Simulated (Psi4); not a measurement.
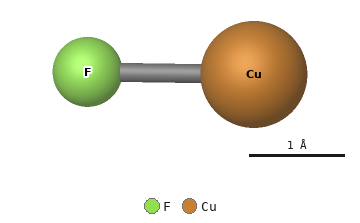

The structure as given in the input (ball-and-stick view, seen on its broad side). Sticks mark near contacts. Bond lengths as drawn: Cu–F 1.76 Å.

**Single-point calculation of CuF**

CuF, SMILES [F][Cu], computed with B2PLYP/6-31G*, RKS (Psi4 1.11).

The geometry comes from this level: PBE0-D4/def2-TZVP.

The input (input.inp):
```
memory 1.6 GB

molecule {
  0 1
  F      0.751010    -0.268940     0.377080
  Cu    -0.751010     0.268940    -0.377080
  symmetry c1
}

set puream true
set scf_type df
set num_frozen_docc 6
set dft_radial_points 15
set dft_spherical_points 26

energy("b2plyp/6-31G*")
```

Run on 1 thread of Intel Xeon @ 2.60GHz (Ice Lake), 24 GiB of memory available, shared host.

Launched with:
```bash
psi4 input.inp input.out -n 1
```

The program's output:
```
Psi4 1.11 release

   => Loading Basis Set <=

    Name: 6-31G*
    Role: ORBITAL
    Keyword: BASIS

         ---------------------------------------------------------
                                   SCF
                              RKS Reference
                        1 Threads,   1525 MiB Core
         ---------------------------------------------------------

  ==> Geometry <==

    Molecular point group: c1
    Full point group: C_inf_v

    Geometry (in Angstrom), charge = 0, multiplicity = 1:

       Center              X                  Y                   Z               Mass
    ------------   -----------------  -----------------  -----------------  -----------------
         F           -0.000000000000     0.000000000000     1.355474665440    18.998403162730
         CU           0.000000000000    -0.000000000000    -0.409216888458    62.929597720000

  Running in c1 symmetry.

  Rotational constants: A = ************  B =      0.37095  C =      0.37095 [cm^-1]
  Rotational constants: A = ************  B =  11120.89878  C =  11120.89878 [MHz]
  Nuclear repulsion =   78.265944935116750

  Charge       = 0
  Multiplicity = 1
  Electrons    = 38
  Nalpha       = 19
  Nbeta        = 19

  ==> Algorithm <==

  SCF Algorithm Type is DF.
  DIIS enabled.
  MOM disabled.
  Fractional occupation disabled.
  Guess Type is SAD.
  Energy threshold   = 1.00e-06
  Density threshold  = 1.00e-06
  Integral threshold = 1.00e-12

  ==> Primary Basis <==

  Basis Set: 6-31G*
    Blend: 6-31G*
    Number of shells: 18
    Number of basis functions: 48
    Number of Cartesian functions: 54
    Spherical Harmonics?: true
    Max angular momentum: 3

  ==> DFT Potential <==

   => LibXC <=

    Version 7.1.2

   => Composite Functional: B2PLYP <=

    B2PLYP Double Hybrid Exchange-Correlation Functional

    Deriv               =              1
    GGA                 =           TRUE
    Meta                =          FALSE

    Exchange Hybrid     =           TRUE
    MP2 Hybrid          =           TRUE

   => Exchange Functionals <=

    0.4700     XC_GGA_X_B88

   => Exact (HF) Exchange <=

    0.5300               HF

   => Correlation Functionals <=

    0.7300     XC_GGA_C_LYP

   => MP2 Correlation <=

    0.2700       MP2

   => LibXC Density Thresholds  <==

    XC_GGA_C_LYP:  1.00E-14
    XC_GGA_X_B88:  1.00E-15

   => Molecular Quadrature <=

    Radial Scheme          =       TREUTLER
    Pruning Scheme         =           NONE
    Nuclear Scheme         =       TREUTLER

    Blocking Scheme        =         OCTREE
    BS radius alpha        =              1
    Pruning alpha          =              1
    Radial Points          =             15
    Spherical Points       =             26
    Total Points           =            752
    Total Blocks           =             11
    Max Points             =             94
    Max Functions          =             48
    Weights Tolerance      =       1.00E-15

   => Loading Basis Set <=

    Name: (6-31G* AUX)
    Role: JKFIT
    Keyword: DF_BASIS_SCF

  ==> Integral Setup <==

  DFHelper Memory: AOs need 0.007 GiB; user supplied 1.117 GiB.
  SCF_SUBTYPE=INCORE selected. In-core MEM_DF algorithm will be used.
  Using in-core AOs.

  ==> MemDFJK: Density-Fitted J/K Matrices <==

    J tasked:                   Yes
    K tasked:                   Yes
    wK tasked:                   No
    Memory [MiB]:              1143
    Algorithm:                 Core
    Schwarz Cutoff:           1E-12
    Mask sparsity (%):       0.4340
    Fitting Condition:        1E-10

   => Auxiliary Basis Set <=

  Basis Set: (6-31G* AUX)
    Blend: CC-PVDZ-JKFIT + DEF2-UNIVERSAL-JKFIT
    Number of shells: 82
    Number of basis functions: 334
    Number of Cartesian functions: 458
    Spherical Harmonics?: true
    Max angular momentum: 6

  Cached 100.0% of DFT collocation blocks in 0.001 [GiB].

  Minimum eigenvalue in the overlap matrix is 7.2132381566E-02.
  Reciprocal condition number of the overlap matrix is 2.6344485537E-02.
    Using symmetric orthogonalization.

  ==> Pre-Iterations <==

  SCF Guess: Superposition of Atomic Densities via on-the-fly atomic UHF (no occupation information).

   -------------------------
    Irrep   Nso     Nmo
   -------------------------
     A         48      48
   -------------------------
    Total      48      48
   -------------------------

  ==> Iterations <==

                           Total Energy        Delta E     RMS |[F,P]|

   @DF-RKS iter SAD: -1736.47098016121367   -1.73647e+03   0.00000e+00
   @DF-RKS iter   1: -1737.46564282569693   -9.94663e-01   6.23229e-02 DIIS/ADIIS
   @DF-RKS iter   2: -1707.63203001523857    2.98336e+01   9.92621e-02 DIIS/ADIIS
   @DF-RKS iter   3: -1738.89686372590563   -3.12648e+01   4.03518e-02 DIIS/ADIIS
   @DF-RKS iter   4: -1739.60446084970317   -7.07597e-01   7.48567e-03 DIIS/ADIIS
   @DF-RKS iter   5: -1739.62902995964646   -2.45691e-02   1.83070e-03 DIIS/ADIIS
   @DF-RKS iter   6: -1739.63132611841252   -2.29616e-03   5.36707e-04 DIIS/ADIIS
   @DF-RKS iter   7: -1739.63151525471039   -1.89136e-04   1.18418e-04 DIIS/ADIIS
   @DF-RKS iter   8: -1739.63153121138475   -1.59567e-05   3.29546e-05 DIIS
   @DF-RKS iter   9: -1739.63153253473092   -1.32335e-06   1.20152e-05 DIIS
   @DF-RKS iter  10: -1739.63153274721731   -2.12486e-07   3.86264e-06 DIIS
   @DF-RKS iter  11: -1739.63153275864215   -1.14248e-08   2.52416e-07 DIIS
  Energy and wave function converged.

  ==> Post-Iterations <==

   Electrons on quadrature grid:
      Ntotal   =   37.9825894969 ; deviation = -1.741e-02

    Orbital Energies [Eh]
    ---------------------

    Doubly Occupied:

       1A   -325.661805     2A    -39.538529     3A    -34.606460
       4A    -34.601444     5A    -34.601444     6A    -25.196766
       7A     -4.567595     8A     -3.006338     9A     -2.989622
      10A     -2.989622    11A     -1.178254    12A     -0.432098
      13A     -0.392307    14A     -0.392307    15A     -0.341244
      16A     -0.340502    17A     -0.322635    18A     -0.322635
      19A     -0.278069

    Virtual:

      20A     -0.057819    21A      0.042435    22A      0.042435
      23A      0.101325    24A      0.196921    25A      0.295470
      26A      0.295470    27A      0.437535    28A      1.437938
      29A      1.437938    30A      1.556970    31A      1.849515
      32A      1.914383    33A      1.914383    34A      1.986489
      35A      2.057909    36A      2.062864    37A      2.200492
      38A      2.201627    39A      2.293235    40A      2.293235
      41A      2.486872    42A      2.536323    43A      2.536323
      44A      2.553572    45A      2.558076    46A      2.869436
      47A      2.869436    48A      3.446905

    Final Occupation by Irrep:
              A
    DOCC [    19 ]
    NA   [    19 ]
    NB   [    19 ]

  @DF-RKS Final Energy: -1739.63153275864215

   => Energetics <=

    Nuclear Repulsion Energy =             78.2659449351167495
    One-Electron Energy =               -2585.8850905015879107
    Two-Electron Energy =                 805.2812968094015105
    DFT Exchange-Correlation Energy =     -37.2936840015725863
    Empirical Dispersion Energy =           0.0000000000000000
    VV10 Nonlocal Energy =                  0.0000000000000000
    Total Energy =                      -1739.6315327586421517

Computation Completed

Properties will be evaluated at   0.000000,   0.000000,   0.000000 [a0]

Properties computed using the SCF density matrix

 Multipole Moments:

 ------------------------------------------------------------------------------------
     Multipole            Electronic (a.u.)      Nuclear  (a.u.)        Total (a.u.)
 ------------------------------------------------------------------------------------

 L = 1.  Multiply by 2.5417464519 to convert [e a0] to [Debye]
 Dipole X            :          0.0000000           -0.0000000            0.0000000
 Dipole Y            :          0.0000000            0.0000000            0.0000000
 Dipole Z            :         -2.6964378            0.6273555           -2.0690823
 Magnitude           :                                                    2.0690823

 ------------------------------------------------------------------------------------

	total time  =          0 seconds =       0.00 minutes

   => Loading Basis Set <=

    Name: (6-31G* AUX)
    Role: RIFIT
    Keyword: DF_BASIS_MP2

	 --------------------------------------------------------
	                          DF-MP2
	      2nd-Order Density-Fitted Moller-Plesset Theory
	              RMP2 Wavefunction,   1 Threads

	 --------------------------------------------------------

   => Auxiliary Basis Set <=

  Basis Set: (6-31G* AUX)
    Blend: CC-PVDZ-RI + DEF2-QZVPP-RI
    Number of shells: 80
    Number of basis functions: 372
    Number of Cartesian functions: 542
    Spherical Harmonics?: true
    Max angular momentum: 6

	 --------------------------------------------------------
	                 NBF =    48, NAUX =   372
	 --------------------------------------------------------
	   CLASS    FOCC     OCC    AOCC    AVIR     VIR    FVIR
	   PAIRS       6      19      13      29      29       0
	 --------------------------------------------------------

	-----------------------------------------------------------
	 ==================> DF-MP2 Energies <====================
	-----------------------------------------------------------
	 Reference Energy          =   -1739.6315327586421517 [Eh]
	 Singles Energy            =      -0.0000000000000000 [Eh]
	 Same-Spin Energy          =      -0.2147566841760884 [Eh]
	 Opposite-Spin Energy      =      -0.4447291277019924 [Eh]
	 Correlation Energy        =      -0.6594858118780808 [Eh]
	 Total Energy              =   -1740.2910185705202366 [Eh]
	-----------------------------------------------------------
	 ================> DF-SCS-MP2 Energies <==================
	-----------------------------------------------------------
	 SCS Same-Spin Scale       =       0.3333333333333333 [-]
	 SCS Opposite-Spin Scale   =       1.2000000000000000 [-]
	 SCS Same-Spin Energy      =      -0.0715855613920295 [Eh]
	 SCS Opposite-Spin Energy  =      -0.5336749532423908 [Eh]
	 SCS Correlation Energy    =      -0.6052605146344202 [Eh]
	 SCS Total Energy          =   -1740.2367932732765894 [Eh]
	-----------------------------------------------------------

    B2PLYP Energy Summary
    ---------------------
    DFT Reference Energy                  = -1739.6315327586421517
    Scaled MP2 Correlation                =    -0.1780611692070818
    @Final double-hybrid DFT total energy = -1739.8095939278491642

	total time  =          0 seconds =       0.00 minutes

    Psi4 run time: 0:00:00.85
```

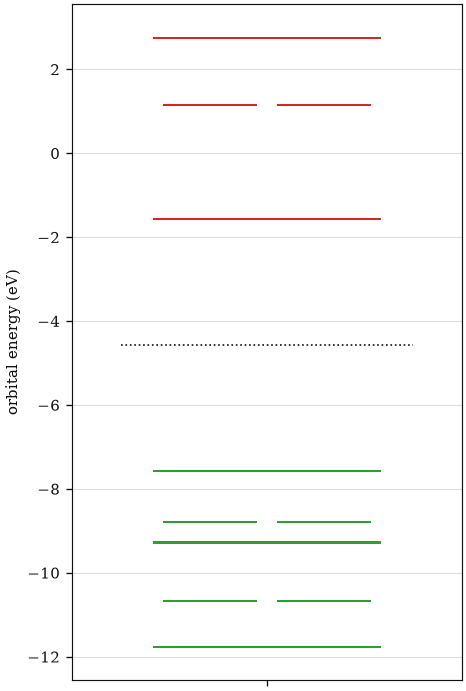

Orbital energies near the frontier; the dotted line parts filled from empty levels, and levels within 0.02 eV of each other stand side by side. Highest filled −7.57 eV, lowest empty −1.57 eV, 6.00 eV apart.

Key numbers:

| quantity | value |
| --- | --- |
| outcome | converged |
| total energy | −1739.809594 hartree |
| SCF energy | −1739.631533 hartree |
| basis functions | 48 |
| HOMO | −7.57 eV |
| LUMO | −1.57 eV |
| wall time | 2 s |
| peak memory | 0.21 GiB |

These settings are looser than, or depart from, a standard set-up, so the numbers are not reference values for this system.
